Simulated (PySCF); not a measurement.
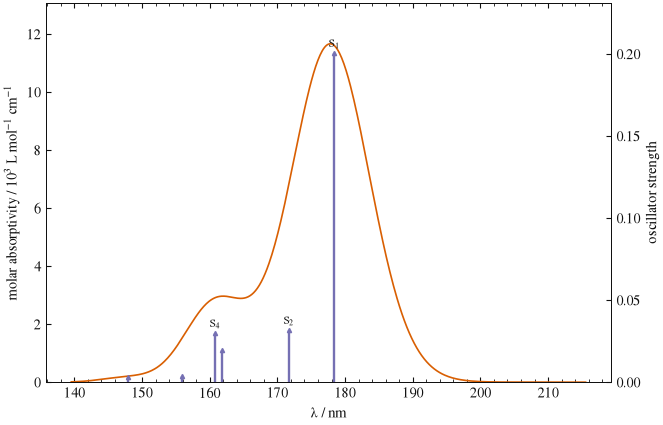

Computed absorption of C₄H₆O₂S (3-sulfolene), SMILES O=S1(=O)CC=CC1. Vertical TDDFT excitations, ωB97X-D/def2-SVPD (IEF-PCM water), PySCF, at a PBE0-D3(BJ)/def2-SVP geometry (no frequency check). The lowest 6 singlet states are shown; each is broadened by a Gaussian of 1/e half-width 0.30 eV. Sticks give oscillator strengths (right axis).

Question: Where is the lowest singlet, and is it bright?

Answer: S1 lies at 6.95 eV (178 nm) with f = 0.201, mainly HOMO → LUMO (94 %); it is bright.

Question: List the transitions behind the spectrum.

Answer:
```csv
state,E (eV),λ (nm),f,main character
S1,6.95,178,0.201,HOMO → LUMO (94 %)
S2,7.22,172,0.032,HOMO−1 → LUMO (96 %)
S3,7.66,162,0.020,HOMO → LUMO+2 (74 %)
S4,7.71,161,0.030,HOMO−1 → LUMO+1 (67 %)
S5,7.95,156,0.004,HOMO → LUMO+1 (59 %)
S6,8.38,148,0.003,HOMO → LUMO+6 (82 %)
```

Known limits of this run: core orbitals are frozen in the response.

Run time: the TDDFT wB97X-D/def2-SVPD run behind this (13 atoms in its input) took 44 s on one thread of Intel Xeon Platinum 8488C, with a peak memory of 0.94 GiB. The host was shared, so the time is rough.
